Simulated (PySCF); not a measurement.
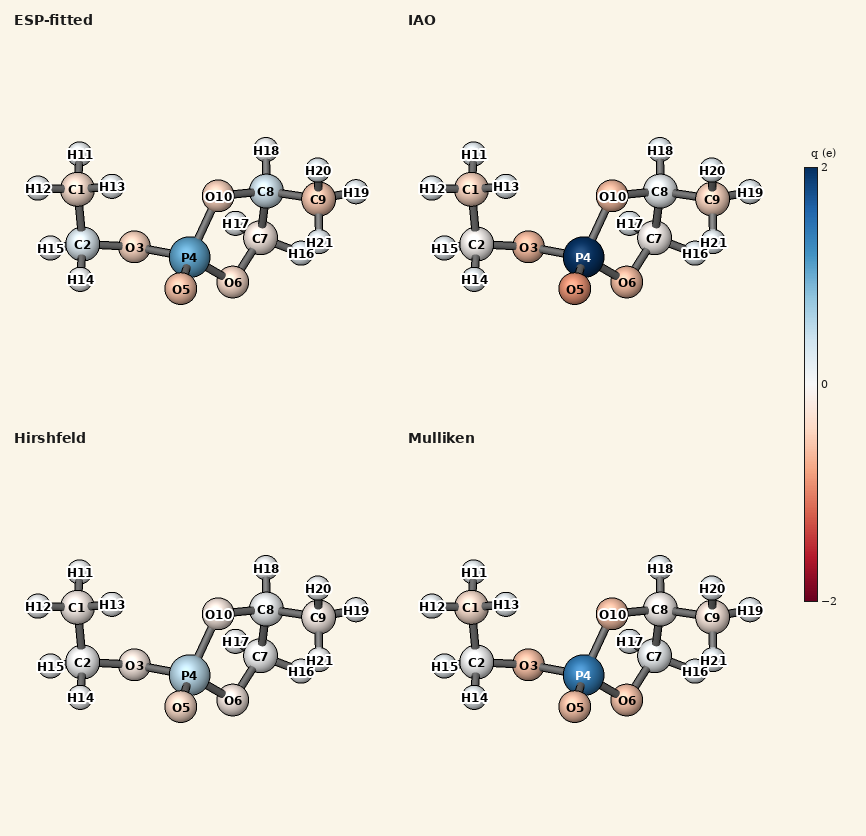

Atomic charges of one calculation by 4 schemes, on one colour scale. Computed geometry: GFN2-xTB optimisation. No frequency run is at hand to confirm it as a minimum. Method: PBE0/pcSseg-1 (PySCF 2.14.0).

> Which scheme gives the most polar picture (largest mean size of the charges)?

The IAO charges are the largest in size here, and the Hirshfeld charges the smallest.

> On which atom do the schemes disagree most?

On P4 (from 0.55 to 1.98 e).

List the charges (e), one line for each set of equivalent atoms.

| atom | ESP-fitted | IAO | Hirshfeld | Mulliken |
| --- | --- | --- | --- | --- |
| C1 | −0.32 | −0.44 | −0.12 | −0.32 |
| C2 | 0.26 | −0.05 | 0.01 | 0.01 |
| O3 | −0.43 | −0.62 | −0.17 | −0.59 |
| P4 | 1.06 | 1.98 | 0.55 | 1.39 |
| O5 | −0.57 | −0.88 | −0.37 | −0.57 |
| O6 | −0.35 | −0.60 | −0.17 | −0.55 |
| C7 | −0.17 | −0.08 | 0.01 | 0.08 |
| C8 | 0.38 | 0.08 | 0.05 | −0.07 |
| C9 | −0.53 | −0.44 | −0.13 | −0.22 |
| O10 | −0.45 | −0.62 | −0.17 | −0.58 |
| H11 | 0.09 | 0.15 | 0.04 | 0.12 |
| H12 | 0.09 | 0.15 | 0.05 | 0.12 |
| H13 | 0.10 | 0.15 | 0.04 | 0.14 |
| H14 | 0.03 | 0.15 | 0.04 | 0.14 |
| H15 | 0.04 | 0.15 | 0.05 | 0.13 |
| H16 | 0.16 | 0.16 | 0.06 | 0.14 |
| H17 | 0.11 | 0.14 | 0.05 | 0.13 |
| H18 | 0.05 | 0.15 | 0.05 | 0.13 |
| H19 | 0.13 | 0.14 | 0.05 | 0.12 |
| H20 | 0.16 | 0.16 | 0.05 | 0.14 |
| H21 | 0.17 | 0.15 | 0.05 | 0.13 |

The geometry is semi-empirical. Around P such bond lengths and angles can be off by a tenth of an ångström or more and by several degrees, and values that hang on the shape move with them.

Cost: the PBE0/pcSseg-1 NMR shielding run behind this (21 atoms in its input) took 58 s of wall time on one thread (processor not recorded).
